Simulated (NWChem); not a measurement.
# Run report: C$_{3}$H$_{7}$FSn, energy and gradient calculation

System: C$_{3}$H$_{7}$FSn.
Method: HF/def2-TZVP, RHF, core potentials def2-TZVP (NWChem 7.3.0).

The geometry comes from this level: PBE0-D4/def2-TZVP.

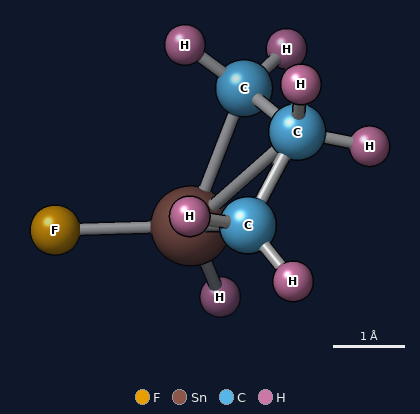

**Figure 1.** The structure (ball-and-stick view, seen at a tilt). Sticks mark near contacts. Bond lengths as drawn: C–C 1.55 Å, C–H 1.09 Å, C–Sn 2.16 to 2.62 Å, F–Sn 1.93 Å and H–Sn 1.71 Å.

The input
```python
from ase import Atoms
from ase.calculators.nwchem import NWChem

atoms = Atoms(['F', 'Sn', 'C', 'C', 'C', 'H', 'H', 'H', 'H', 'H', 'H', 'H'], positions=[
    [-2.588100, -0.827800, 1.176900],
    [-1.174700, 0.436500, 0.793300],
    [0.783000, -0.461200, 0.901700],
    [1.017900, -0.030200, -0.563600],
    [-0.374300, 0.196800, -1.194700],
    [-1.724700, 1.866800, 1.545800],
    [0.650500, -1.540400, 1.005600],
    [1.528400, -0.125900, 1.620700],
    [1.618700, -0.755000, -1.122800],
    [1.573500, 0.911800, -0.574700],
    [-0.435700, 0.990700, -1.936900],
    [-0.797600, -0.717100, -1.617400],
])

calc = NWChem(
    label='c3h7fsn',
    theory='scf',
    memory='2200 mb',
    basis='def2-TZVP',
    basispar='spherical bse',
    scf={'nopen': '0', 'rhf': None, 'thresh': '1e-08', 'maxiter': '80'},
    **{'ecp bse': {'Sn library': 'def2-TZVP'}},
)
atoms.calc = calc

forces = atoms.get_forces()
print(f"energy = {atoms.get_potential_energy():.6f} eV")
print("forces (eV/A):")
for s, f in zip(atoms.symbols, forces):
    print(f"{s:2s} {f[0]:10.5f} {f[1]:10.5f} {f[2]:10.5f}")
print("dipole (e A):", atoms.get_dipole_moment().round(4))
```

File c3h7fsn.nwi
```
title "c3h7fsn"

permanent_dir c3h7fsn

scratch_dir c3h7fsn

start c3h7fsn

geometry units angstrom nocenter noautosym noautoz
  F  -2.5880999999999998e+00 -8.2779999999999998e-01 1.1769000000000001e+00
  Sn -1.1747000000000001e+00 4.3650000000000000e-01 7.9330000000000001e-01
  C  7.8300000000000003e-01 -4.6120000000000000e-01 9.0169999999999995e-01
  C  1.0179000000000000e+00 -3.0200000000000001e-02 -5.6359999999999999e-01
  C  -3.7430000000000002e-01 1.9680000000000000e-01 -1.1947000000000001e+00
  H  -1.7246999999999999e+00 1.8668000000000000e+00 1.5458000000000001e+00
  H  6.5049999999999997e-01 -1.5404000000000000e+00 1.0056000000000000e+00
  H  1.5284000000000000e+00 -1.2590000000000001e-01 1.6207000000000000e+00
  H  1.6187000000000000e+00 -7.5500000000000000e-01 -1.1228000000000000e+00
  H  1.5734999999999999e+00 9.1180000000000005e-01 -5.7469999999999999e-01
  H  -4.3569999999999998e-01 9.9070000000000003e-01 -1.9369000000000001e+00
  H  -7.9759999999999998e-01 -7.1709999999999996e-01 -1.6173999999999999e+00
end

memory 2200 mb

basis spherical bse noprint
   * library def2-TZVP
end

scf
  nopen 0
  rhf
  thresh 1e-08
  maxiter 80
end
ecp bse
  Sn library def2-TZVP
end

task scf gradient
```

Run as:
```bash
export ASE_NWCHEM_COMMAND="nwchem PREFIX.nwi > PREFIX.nwo"
python run.py
```

Output
```
energy = -11715.613245 eV
forces (eV/A):
F     0.40716    0.38315   -0.10470
Sn   -0.50435   -0.30180    0.18389
C    -0.00005   -0.16846    0.49396
C     0.62185   -0.01193   -0.34787
C    -0.43189    0.07425   -0.28442
H     0.05003   -0.09924   -0.05872
H     0.09950    0.28740   -0.04448
H    -0.16589   -0.13102   -0.25768
H    -0.16640    0.22939    0.16409
H    -0.15005   -0.24621    0.00586
H     0.07713   -0.26750    0.18049
H     0.16296    0.25197    0.06957
dipole (e A): [ 0.5047  0.3876 -0.157 ]
```

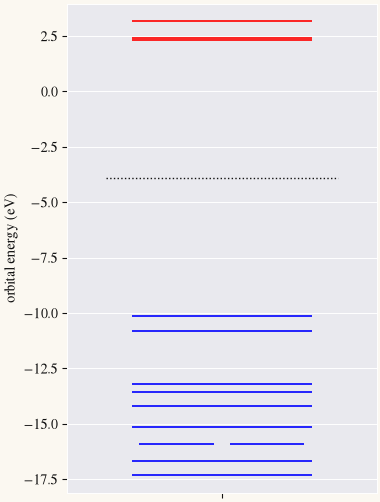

**Figure 2.** Orbital energies near the frontier; the dotted line parts filled from empty levels, and levels within 0.02 eV of each other stand side by side. Highest filled −10.14 eV, lowest empty 2.30 eV, 12.44 eV apart.

Results in brief

```tsv
quantity	value
outcome	converged
total energy	−430.540849 hartree
basis functions	216
largest force	0.713 eV/Å
HOMO	−10.14 eV
LUMO	2.30 eV
dipole moment	3.15 D
hardware	1 thread of Intel Xeon (Granite Rapids), 128 GiB of memory available, shared host
wall time	4.6 min
peak memory	0.12 GiB
```
